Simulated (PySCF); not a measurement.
# C₂H₉F₅N₂Si₃: NMR shielding calculation

- system: C₂H₉F₅N₂Si₃, SMILES C[Si@H](F)N[Si](F)(F)N[Si](C)(F)F
- method: GIAO PBE0/6-31G* NMR shielding, non-relativistic, gas phase (PySCF 2.14.0)

The geometry comes from this level: GFN2-xTB. Figures and captions count atoms from 1; the log counts them from 0 in places.

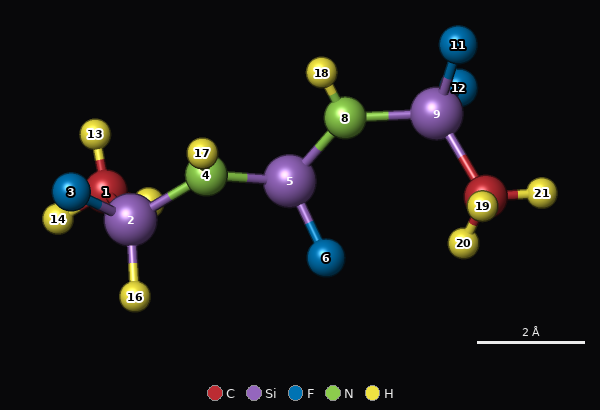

*The structure (ball-and-stick view, seen at a tilt; atoms are numbered from 1 in the order of the input).*

**Key numbers**

```json
{"quantity": "outcome", "value": "converged"}
{"quantity": "total energy", "value": "−1558.179010 hartree"}
{"quantity": "HOMO", "value": "−8.12 eV"}
{"quantity": "LUMO", "value": "0.66 eV"}
{"quantity": "dipole moment", "value": "1.46 D"}
{"quantity": "isotropic shielding, C", "value": "193.5 to 198.9 ppm"}
{"quantity": "isotropic shielding, Si", "value": "396.8 to 459.9 ppm"}
{"quantity": "isotropic shielding, F", "value": "307.3 to 364.7 ppm"}
{"quantity": "isotropic shielding, N", "value": "222.8 to 228.6 ppm"}
{"quantity": "isotropic shielding, H", "value": "26.5 to 32.2 ppm"}
{"quantity": "hardware", "value": "1 CPU thread, shared host"}
{"quantity": "wall time", "value": "42 s"}
{"quantity": "peak memory", "value": "0.97 GiB"}
```

**The input**
```
{"job": {"xc": "PBE0", "basis": "6-31G*", "kind": "nmr", "pop": false}, "charge": 0, "multiplicity": 1}
C      3.767096     0.089652     0.747370
Si     2.893004    -0.221652    -0.892496
F      3.562463     0.682358    -2.054823
N      1.273721     0.404552    -0.860958
Si     0.008997    -0.126723     0.145747
F     -0.487769    -1.615023    -0.173983
F      0.566487    -0.346408     1.626157
N     -1.334678     0.924353     0.047917
Si    -2.919054     0.637628     0.654052
C     -3.709190    -0.965838     0.091515
F     -3.737943     1.947302     0.218223
F     -2.944714     0.772437     2.251492
H      3.812975     1.153452     0.967910
H      4.785331    -0.287827     0.732083
H      3.243771    -0.393042     1.565870
H      2.949668    -1.583818    -1.401237
H      1.016702     0.963268    -1.657171
H     -1.132269     1.883209    -0.182054
H     -3.939553    -0.942698    -0.969203
H     -3.048348    -1.808800     0.265391
H     -4.635616    -1.149439     0.628808
```

The first line tells a small driver script what to run in PySCF; the rest is the geometry in Å.

Launch command:
```bash
OMP_NUM_THREADS=1 python <driver script> task.json out
```

**Output**
```
coarse grid: 20184 points
cycle   1  E = -1557.9552420298  dE =  1.286e+00  |g| = 1.256e+00  |ddm| = 4.223e+00
cycle   2  E = -1557.7640535303  dE =  1.912e-01  |g| = 1.683e+00  |ddm| = 2.107e+00
cycle   3  E = -1558.2326879594  dE = -4.686e-01  |g| = 1.310e-01  |ddm| = 1.235e+00
cycle   4  E = -1558.2359013416  dE = -3.213e-03  |g| = 4.022e-02  |ddm| = 1.220e-01
cycle   5  E = -1558.2362355363  dE = -3.342e-04  |g| = 9.010e-03  |ddm| = 3.429e-02
cycle   6  E = -1558.2362540524  dE = -1.852e-05  |g| = 2.446e-03  |ddm| = 8.822e-03
cycle   7  E = -1558.2362554229  dE = -1.370e-06  |g| = 4.746e-04  |ddm| = 2.093e-03
final grid: 186552 points
cycle   8  E = -1558.1789871903  dE = -2.636e-05  |g| = 9.720e-03  |ddm| = 1.881e-02
cycle   9  E = -1558.1789732042  dE =  1.399e-05  |g| = 1.276e-02  |ddm| = 1.691e-02
cycle  10  E = -1558.1790095458  dE = -3.634e-05  |g| = 1.172e-03  |ddm| = 9.558e-03
cycle  11  E = -1558.1790098167  dE = -2.709e-07  |g| = 1.042e-04  |ddm| = 9.039e-04
cycle  12  E = -1558.1790098187  dE = -2.014e-09  |g| = 3.609e-05  |ddm| = 1.093e-04
cycle  13  E = -1558.1790098189  dE = -2.201e-10  |g| = 1.241e-05  |ddm| = 3.399e-05
```

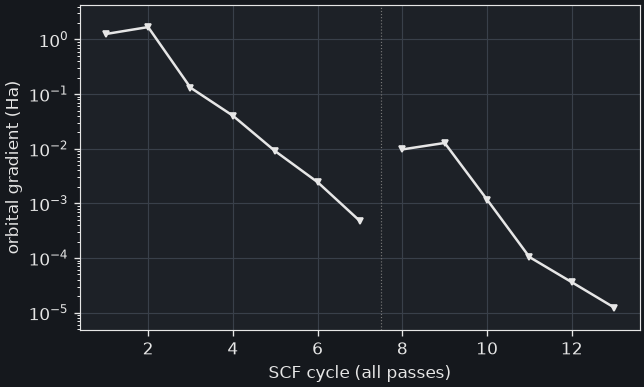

*Convergence of the self-consistent field: orbital gradient against the SCF cycle. The dotted line marks the change from a coarse to the final integration grid.*

The first 7 cycles use a coarse grid, the final grid takes over at cycle 8, and the field converges after 13 cycles in all.

```
converged SCF energy = -1558.1790098189

GIAO shielding tensors (ppm)
atom      isotropic    diamagn.    paramagn.     s11        s22        s33       span
  0 C      193.463     252.631     -59.168    187.118    189.091    204.181     17.063
  1 Si     396.844     878.823    -481.979    348.330    412.822    429.379     81.049
  2 F      364.686     465.923    -101.237    317.058    382.909    394.090     77.032
  3 N      228.559     329.556    -100.996    191.198    222.535    271.945     80.747
  4 Si     459.885     884.534    -424.649    443.255    448.877    487.523     44.268
  5 F      326.500     473.971    -147.471    284.764    307.959    386.777    102.013
  6 F      325.311     473.434    -148.124    284.707    305.839    385.387    100.679
  7 N      222.810     330.719    -107.909    199.615    205.919    262.896     63.281
  8 Si     430.526     878.043    -447.517    400.436    417.525    473.617     73.181
  9 C      198.871     253.149     -54.277    193.812    195.039    207.763     13.951
 10 F      336.221     466.542    -130.321    279.477    321.958    407.227    127.751
 11 F      307.333     467.879    -160.546    255.608    287.935    378.458    122.850
 12 H       31.951      30.383       1.568     28.080     30.003     37.770      9.690
 13 H       32.195      26.949       5.246     27.834     28.750     40.001     12.167
 14 H       31.886      32.132      -0.247     26.349     32.014     37.294     10.945
 15 H       26.502      30.070      -3.568     22.543     24.877     32.086      9.543
 16 H       31.802      33.765      -1.963     23.560     30.974     40.871     17.311
 17 H       31.235      33.654      -2.418     23.240     30.443     40.023     16.782
 18 H       32.138      30.161       1.977     27.966     29.618     38.830     10.865
 19 H       31.760      32.793      -1.033     25.991     31.729     37.560     11.569
 20 H       32.179      26.200       5.979     27.250     28.923     40.365     13.114
```

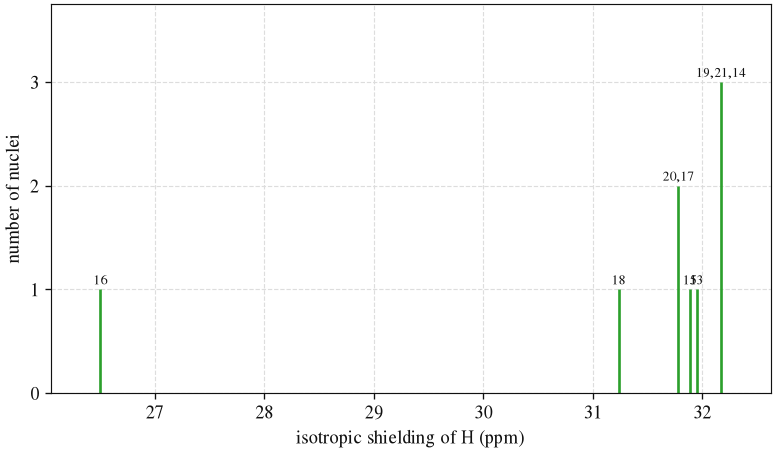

*Isotropic shieldings of the hydrogen nuclei in this fixed geometry, labelled by atom number; shielding grows to the right, so chemical shift grows to the left.*

The least shielded is H16 (26.5 ppm), the most shielded H14 (32.2 ppm).

Hardware used: one thread of Arm Neoverse V1. The machine was shared with other jobs.
